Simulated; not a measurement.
System: Ti(0001) monolayer.

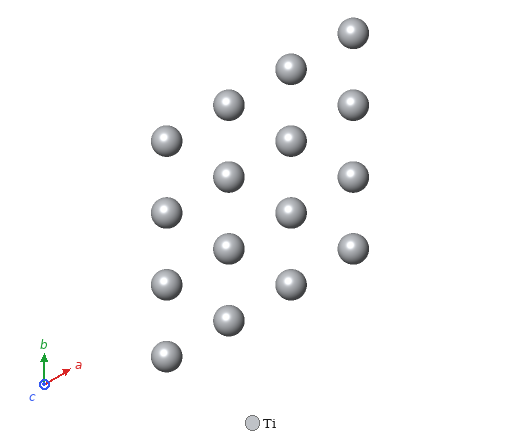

The structure (titanium light grey). 4×4×1 cells are drawn.

The cell holds 1 atom: 1 Ti. Its edges and angles: a = 2.950 Å, b = 2.950 Å, c = 18.000 Å, α = 90.0°, β = 90.0°, γ = 60.0°. Vacuum lies along c.

```xyz
1
Lattice="2.9500 0.0000 0.0000 1.4750 2.5548 0.0000 0.0000 0.0000 18.0000" Properties=species:S:1:pos:R:3
Ti    2.9500    1.7032    9.0000
```

Computed with an electronic-structure code: plane-wave DFT, PBE, built-in PAW. Settings: metal Ti, face 0001, setting 1 layer. The main runs have no spin polarisation; a magnetic state could lie lower and would change these results.

Running mean over 2.3423 Å of the planar mean; the ramp of the sawtooth is left out.

Predict the electron's electrostatic potential energy less the Fermi level against z.

In the vacuum the potential turns flat, and its height over the Fermi level, 4.13 eV, is the work function of the face beside that plateau.

Table of electron's electrostatic potential energy less the Fermi level by z:

```tsv
z (Å)	electron's electrostatic potential energy less the Fermi level (eV)
3.0	4.13
3.5	4.13
4.0	4.13
4.5	4.13
5.0	4.12
5.5	4.08
6.0	3.98
6.5	3.67
7.0	2.75
7.5	0.370
8.0	-3.10
8.5	-5.87
9.0	-6.70
9.5	-5.87
10.0	-3.10
10.5	0.370
11.0	2.75
11.5	3.67
12.0	3.98
12.5	4.08
13.0	4.12
13.5	4.13
14.0	4.13
14.5	4.13
15.0	4.13
```

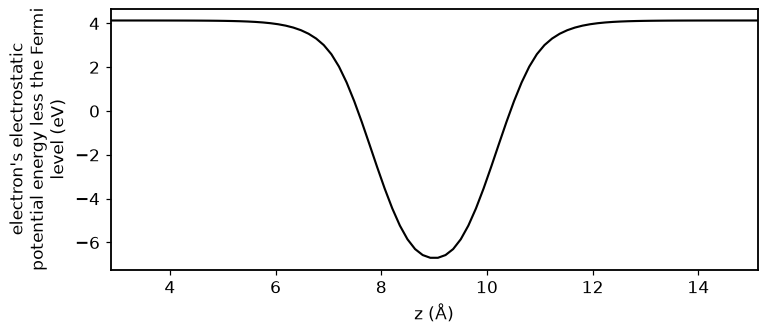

Electron's electrostatic potential energy less the Fermi level, plotted against z.

Wall times in the study that this comes from, which may hold more runs than are used here (PBE, Ti, k-mesh 16×16×1, cutoff 420 eV), all on 2 threads of Arm Neoverse N1, shared host:

| run | atoms | runs | wall time |
| --- | --- | --- | --- |
| SCF | 1 | 1 | 6.9 s |
| SCF | 2 | 1 | 11 s |
| SCF | 3 | 1 | 19 s |
| SCF | 4 | 1 | 23 s |
| SCF | 5 | 1 | 34 s |
| SCF | 6 | 1 | 43 s |
| SCF | 8 | 1 | 72 s |
| SCF | 10 | 1 | 1.8 min |
| SCF | 13 | 1 | 2.8 min |
| SCF | 7 | 3 | 46 to 66 s each |
| SCF (altered settings) | 1 | 1 | 8.7 s |

[Logs are printed without paths, hosts, clocks, repeated set-up lines and the standing remarks that a program may print on its own settings, such as how far it seeks lower states.]

[Hosts, paths, dates, database ids (printed as entryN), source tags and the programs' standing remarks are cut or masked in the printed files.]

[Maps of the electrostatic potential energy from the program leave out the sawtooth potential of an applied field or a dipole correction, so their vacuum need not be flat; planar profiles and work functions include it.]
